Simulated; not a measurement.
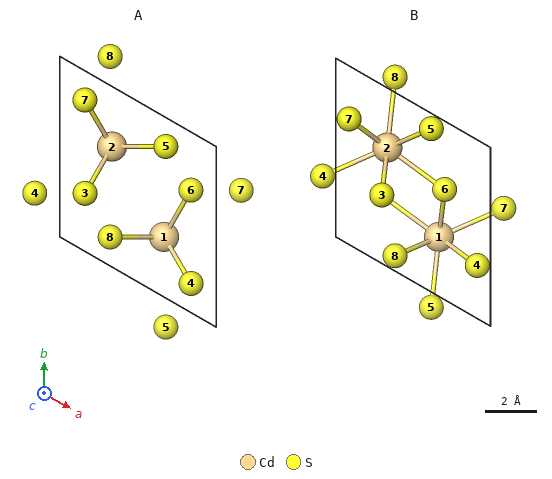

Two geometries of crystalline CdS$_{3}$ (a generated structure, set up in P6_3/m) (coarse preliminary run), drawn at one scale. One is the start of a relaxation, the other its converged end. Style: ball-and-stick. Shown: the cell of the calculation, along the c axis.

Level of theory: DFT PBE, scalar-relativistic, plane waves, PAW. (plane-wave cutoff 420 eV; k-point mesh 3 × 3 × 4; occupations gaussian; smearing width 0.1 eV; no spin polarisation; cell and atoms relaxed; force threshold 0.04 eV/Å; at most 70 steps)

### Which of the two is the end point?

Structure A is the relaxed one. After 9 accepted moves (10 points after the start) the energy has fallen by 2.138 eV per cell of the calculation. The largest force component goes from 0.86 to 0.0088 eV/Å. The pressure goes from 0.02 to −0.04 GPa. At 1 point the geometry stayed and the basis and grid were re-selected for the new cell (energy shift of 1.7 meV per cell of the calculation at most each time). The largest moves relative to the cell, 0.84 Å, are those of S3, S4, S5, S6, S7 and S8. S8 goes along [−1 1 0]. Cd stays in place. Cell: a = b 7.051 → 7.125 Å (+1.1 %), c 3.929 → 3.544 Å (−9.8 %). Volume −7.9 %. Among the contacts that change: Cd1–S3 2.797 → 3.558 Å, S3–S4 3.143 → 2.662 Å, Cd1–S4 2.723 → 2.768 Å. Bond angles that change, for instance: S4–Cd1–S4 92.3° → 79.6°, Cd1–S4–Cd1 92.3° → 79.6°, S4–Cd1–S6 73.7° → 83.4°. The space group (tolerance 0.01 Å) goes from P6_3/m (No. 176) to P6_3/mmc (No. 194).

Limits of the set-up: the k-point mesh may be coarse for a cell with partly filled bands.

Time and hardware: the PBE cell relaxation behind this (8 atoms in its input) took 1.8 min (wall time) on one thread of Arm Neoverse N1, with a peak memory of 0.41 GiB. The command was `dft run input.yaml --threads 1 --pin off --max-ram 2560MiB --backend cpu --events-out ev --progress --plain --runs-dir out`. The host was shared, so the time is rough. The program was a development build.
